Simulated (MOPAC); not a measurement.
# C6H12O2 (methyl pivalate) at AM1

Aim: the vertical ionisation energy of C6H12O2 (methyl pivalate) at AM1, from 2 runs. 

The calculation is run with MOPAC 23.2.5.

8 further runs of the same task are left out: 2 that didn't finish, 6 set aside as unsound or not needed.

## (1) Starting point

The species is C6H12O2 (20 atoms), meant as a singlet with charge 0. As SMILES, `COC(=O)C(C)(C)C`. The shape was relaxed beforehand at AM1. This is one conformer, not always the lowest.

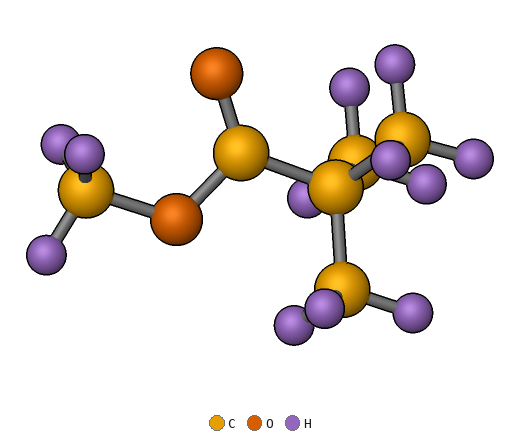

The structure, seen from a chosen angle (carbon amber, oxygen orange, hydrogen purple).

## (2) Vibrational wavenumbers at AM1

run.mop

```
FORCE THERMO(298,398,100) AM1 AUX(PRECISION=9) THREADS=1
job C6H12O2

C      2.186188 +1    -0.004183 +1    -2.050088 +1
O      1.013723 +1    -0.355073 +1    -1.313769 +1
C      0.696288 +1     0.442155 +1    -0.247597 +1
O      1.439028 +1     1.395873 +1    -0.004007 +1
C     -0.546500 +1     0.016794 +1     0.507086 +1
C     -1.350354 +1    -1.004341 +1    -0.280321 +1
C     -1.392723 +1     1.257634 +1     0.761915 +1
C     -0.097520 +1    -0.585431 +1     1.833077 +1
H      3.080878 +1    -0.042720 +1    -1.383446 +1
H      2.074126 +1     1.020099 +1    -2.479719 +1
H      2.237348 +1    -0.781748 +1    -2.851191 +1
H     -1.645721 +1    -0.583723 +1    -1.271109 +1
H     -0.742901 +1    -1.924641 +1    -0.455706 +1
H     -2.271137 +1    -1.278448 +1     0.287816 +1
H     -1.767933 +1     1.676585 +1    -0.202107 +1
H     -2.266954 +1     0.990542 +1     1.402173 +1
H     -0.784761 +1     2.038234 +1     1.280418 +1
H     -0.992515 +1    -0.863521 +1     2.439313 +1
H      0.512847 +1     0.153980 +1     2.405615 +1
H      0.514870 +1    -1.501687 +1     1.656178 +1
```

Launch:

```
$ mopac run.mop
```

run.out:

```text
MOPAC v23.2.5
AM1 CALCULATION RESULTS
[...]
           Empirical Formula: C6 H12 O2  =    20 atoms
      MOLECULAR POINT GROUP   :   C1
[...]
 DIPOLE           X         Y         Z       TOTAL
 POINT-CHG.     1.270    -1.342    -0.071     1.849
 HYBRID        -0.167     0.014     0.006     0.167
 SUM            1.103    -1.328    -0.065     1.728
          GRADIENT NORM =   0.19937
[...]
          ZERO POINT ENERGY     110.266 KCAL/MOL
[...]
 FREQUENCY             7.87         C  5 -- C  7          +8.1% (999.0%)      0.0%
[...]
 FREQUENCY           113.55         C  1 -- H  9         +24.9% (514.9%)     26.2%
[...]
 FREQUENCY          3154.93         C  1 -- H 11         +38.7% ( 60.0%)     96.8%
[...]
 FREQUENCY          3156.01         C  8 -- H 20         +18.1% ( 41.0%)     96.5%
[...]
 FREQUENCY          3156.66         C  7 -- H 15         +19.2% ( 42.3%)     96.7%
[...]
 FREQUENCY          3158.38         C  6 -- H 12         +33.9% ( 56.1%)     96.7%
[...]
   TEMP. (K)   PARTITION FUNCTION   H.O.F.    ENTHALPY  HEAT CAPACITY ENTROPY
                                   KCAL/MOL   CAL/MOLE    CAL/K/MOL  CAL/K/MOL
 298.00  VIB.     0.4229D+04                  4595.1254    28.8354    32.0123
         ROT.     0.3487D+06                   888.2803     2.9808    28.3417
         INT.     0.1475D+10                  5483.4057    31.8162    60.3540
         TRA.     0.1210D+28                  1480.4672     4.9680    40.1623
         TOT.                     -108.607    6963.8728    36.7843   100.5163
 298.00  VIB.     0.4229D+04                  4595.1254    28.8354    32.0123
         ROT.     0.3487D+06                   888.2803     2.9808    28.3417
[...]
           FORCE CONSTANT IN CARTESIAN COORDINATES (Millidynes/A)
    ATOM   CHEMICAL       X               Y               Z
   NUMBER   SYMBOL  FORCE CONSTANT  FORCE CONSTANT  FORCE CONSTANT
      1       C        8.786790        8.811872        7.918750
      2       O        9.921239        9.016429        0.931475
      3       C       14.624414       16.558768        3.151312
      4       O        6.570538       12.284694        0.361319
      5       C        9.144847        9.567714        8.904294
      6       C        8.422890        8.570847        8.287744
      7       C        8.379444        8.360814        8.405438
      8       C        8.326116        8.311743        8.464294
      9       H        1.498228        1.619802        3.782885
     10       H        1.497403        1.616044        3.790246
[...]
 * JOB ENDED NORMALLY *
[...]
```

Wall time 0.8 s (1 thread of Arm Neoverse N1, shared host).

## (3) The doublet cation: the energy at AM1

job.mop

```
AM1 DISP UHF CHARGE=1 1SCF THREADS=1 AUX(PRECISION=6)
C6H12O2, AM1

C      2.186188 1    -0.004183 1    -2.050088 1
O      1.013723 1    -0.355073 1    -1.313769 1
C      0.696288 1     0.442155 1    -0.247597 1
O      1.439028 1     1.395873 1    -0.004007 1
C     -0.546500 1     0.016794 1     0.507086 1
C     -1.350354 1    -1.004341 1    -0.280321 1
C     -1.392723 1     1.257634 1     0.761915 1
C     -0.097520 1    -0.585431 1     1.833077 1
H      3.080878 1    -0.042720 1    -1.383446 1
H      2.074126 1     1.020099 1    -2.479719 1
H      2.237348 1    -0.781748 1    -2.851191 1
H     -1.645721 1    -0.583723 1    -1.271109 1
H     -0.742901 1    -1.924641 1    -0.455706 1
H     -2.271137 1    -1.278448 1     0.287816 1
H     -1.767933 1     1.676585 1    -0.202107 1
H     -2.266954 1     0.990542 1     1.402173 1
H     -0.784761 1     2.038234 1     1.280418 1
H     -0.992515 1    -0.863521 1     2.439313 1
H      0.512847 1     0.153980 1     2.405615 1
H      0.514870 1    -1.501687 1     1.656178 1
```

Launch:

```
$ mopac job.mop
```

job.out:

```text
MOPAC v23.2.5
AM1 CALCULATION RESULTS
[...]
           Empirical Formula: C6 H12 O2  =    20 atoms
      MOLECULAR POINT GROUP   :   C1
[...]
     SCF FIELD WAS ACHIEVED
[...]
                              SUM =        126.25246 KCAL/MOL = FINAL HEAT OF FORMATION
          TOTAL ENERGY            =      -1565.11678 EV
          ELECTRONIC ENERGY       =      -7094.39545 EV
          CORE-CORE REPULSION     =       5529.27867 EV
          COSMO AREA              =        162.13 SQUARE ANGSTROMS
          COSMO VOLUME            =        161.03 CUBIC ANGSTROMS
          IONIZATION POTENTIAL    =         16.636885 EV
          ALPHA SOMO LUMO (EV)    =        -16.639 -6.003
          BETA  SOMO LUMO (EV)    =        -16.637 -9.199
          NO. OF ALPHA ELECTRONS  =         24
          NO. OF BETA  ELECTRONS  =         23
          MOLECULAR WEIGHT        =        116.1596         POINT GROUP:  C1
[...]
                             CARTESIAN COORDINATES
   1    C        2.186188000    -0.004183000    -2.050088000
   2    O        1.013723000    -0.355073000    -1.313769000
   3    C        0.696288000     0.442155000    -0.247597000
   4    O        1.439028000     1.395873000    -0.004007000
   5    C       -0.546500000     0.016794000     0.507086000
   6    C       -1.350354000    -1.004341000    -0.280321000
   7    C       -1.392723000     1.257634000     0.761915000
   8    C       -0.097520000    -0.585431000     1.833077000
   9    H        3.080878000    -0.042720000    -1.383446000
  10    H        2.074126000     1.020099000    -2.479719000
  11    H        2.237348000    -0.781748000    -2.851191000
  12    H       -1.645721000    -0.583723000    -1.271109000
  13    H       -0.742901000    -1.924641000    -0.455706000
[...]
              NET ATOMIC CHARGES AND DIPOLE CONTRIBUTIONS
  ATOM NO.   TYPE          CHARGE      No. of ELECS.   s-Pop       p-Pop
    1          C          -0.126038        4.1260     1.26279     2.86324
    2          O          -0.107123        6.1071     1.87850     4.22862
    3          C           0.298434        3.7016     1.30120     2.40037
    4          O           0.105616        5.8944     1.91459     3.97979
    5          C          -0.006822        4.0068     1.22121     2.78561
    6          C          -0.224961        4.2250     1.23224     2.99272
    7          C          -0.240416        4.2404     1.23545     3.00497
    8          C          -0.234732        4.2347     1.23523     2.99951
    9          H           0.126284        0.8737     0.87372
   10          H           0.126691        0.8733     0.87331
   11          H           0.182895        0.8171     0.81711
   12          H           0.109945        0.8901     0.89006
[...]
 DIPOLE           X         Y         Z       TOTAL
 POINT-CHG.     0.931     0.053    -0.700     1.166
 HYBRID         0.539     0.309    -0.210     0.656
 SUM            1.470     0.362    -0.910     1.766
[...]
                    (S**2)  =    0.761874
[...]
 * JOB ENDED NORMALLY *
[...]
```

Run time: 0.26 s. Hardware: 1 thread of Arm Neoverse N1, shared host.

## (4) What came out

At AM1:

```
                                          quantity            value
                     run 2, AM1: heat of formation  -108.6 kcal/mol
            run 2, AM1: lowest harmonic wavenumber           8 cm⁻¹
           run 2, AM1: highest harmonic wavenumber        3158 cm⁻¹
                     run 2, AM1: zero-point energy     461.4 kJ/mol
                      doublet cation: total energy     -57.51698 Eh
        doublet cation: HOMO energy (over α and β)        -16.64 eV
        doublet cation: LUMO energy (over α and β)         -9.20 eV
                 doublet cation: heat of formation   126.3 kcal/mol
                              doublet cation: ⟨S²⟩            0.762
vertical ionisation energy (to the doublet cation)        10.184 eV
```

**Reading.** The vertical ionisation energy comes to 10.18 eV (983 kJ/mol). All 54 modes (run 2, AM1) are real, though the softest (8 cm⁻¹) is within numerical noise.
